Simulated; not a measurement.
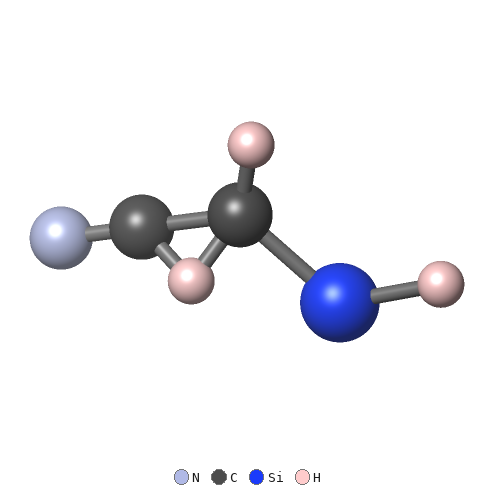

The structure as it stands in the input.

Input file:

```yaml
crystal:
  periodic: [false, false, false]
  atoms:
    - {symbol: N, position_ang: [1.029092, -2.331921, 0.804097]}
    - {symbol: C, position_ang: [0.761280, -1.216298, 0.661520]}
    - {symbol: C, position_ang: [0.427647, 0.136287, 0.479017]}
    - {symbol: Si, position_ang: [-0.711738, 0.681503, -0.678188]}
    - {symbol: H, position_ang: [0.934143, 0.852278, 1.119037]}
    - {symbol: H, position_ang: [-1.009687, 2.119584, -0.810992]}
    - {symbol: H, position_ang: [0.605016, -0.645367, -0.214638]}
basis:
  gaussian: {orbitals: def2-SVP}
hamiltonian: {xc: pbe, dispersion: d4}
relax: {f_tol: 0.03, max_steps: 250}
```

Command:

```sh
dft run in.yaml --threads 2 --pin off --events-out ev --progress --plain --max-ram 4352MiB
```

Output (its end):

```
858 factors; their error is unknown
mean field -11474.24529959 eV, -421.6707372373 hartree, gradient 2.2e-5 eV, S^2 0.000000; 1 other end points of the search recorded, 0 dependent functions left out
the calculation of the forces begins
reference -11474.24532994 eV, -421.6707383526 hartree; 18, 18 occupied and 57, 57 virtual orbitals, 858 factors
Total energy: -11474.38396387 eV, -421.6758330554 hartree
Atom 0 at     0.751930    -2.451452     1.131702 Å, force     0.001790     0.000418    -0.004897 eV/Å
Atom 1 at     0.674203    -1.348915     0.738978 Å, force    -0.014943     0.018742     0.015390 eV/Å
Atom 2 at     0.525615     0.005852     0.243153 Å, force     0.002755    -0.002573    -0.023646 eV/Å
Atom 3 at    -1.239552     0.509098    -0.434263 Å, force    -0.004438    -0.009717     0.002243 eV/Å
Atom 4 at     0.791585     0.748553     1.031916 Å, force     0.007136    -0.011909     0.004336 eV/Å
Atom 5 at    -0.718507     1.931388    -0.769649 Å, force     0.001433    -0.001210     0.003527 eV/Å
Atom 6 at     1.250479     0.201541    -0.581984 Å, force     0.006268     0.006250     0.003046 eV/Å
Dipole moment:     0.001931     0.768776    -0.257598 e Å
```

Cost: the calculation behind this (7 atoms in its input) took 15 s of wall time on 2 threads of Arm Neoverse V1. The host was shared with other jobs. The program was a development build.
